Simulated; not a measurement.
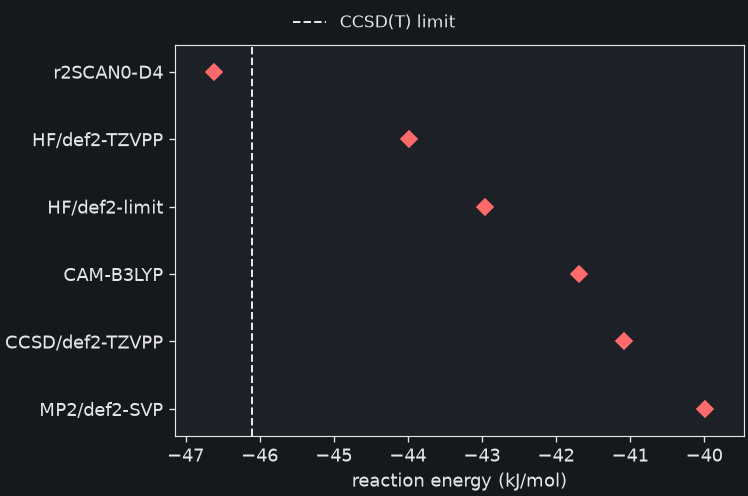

Electronic reaction energy of SiN₂H₄ (N[Si]N) [singlet] + HCl (Cl) → SiNH₂Cl (N[Si]Cl) [singlet] + NH₃ (N) (SMILES in brackets) at several levels (functionals in def2-TZVPP unless a basis is named), isolated molecules at PBE0-D4 triple-zeta geometries, minima by their frequencies, no zero-point or thermal terms. The line is frozen-core CCSD(T) at the basis limit (scheme: direct). No dispersion term is added to CAM-B3LYP. The distance of CCSD/def2-TZVPP and MP2/def2-SVP to the limit includes basis error.

What do zero-point energy and temperature add?

Answer. Zero-point change 8.5 kJ/mol; at 298.15 K and 1 bar the CCSD(T) limit plus thermal terms gives an enthalpy of reaction of −37.8 and a free energy of −41.5 kJ/mol (harmonic PBE0-D4 modes, ideal gas).

Which level comes closest to the line (CCSD(T) limit), and which misses most?

Answer. Closest r2SCAN0-D4 (−46.6 kJ/mol), against −46.1 kJ/mol; farthest MP2/def2-SVP (−40.0 kJ/mol).
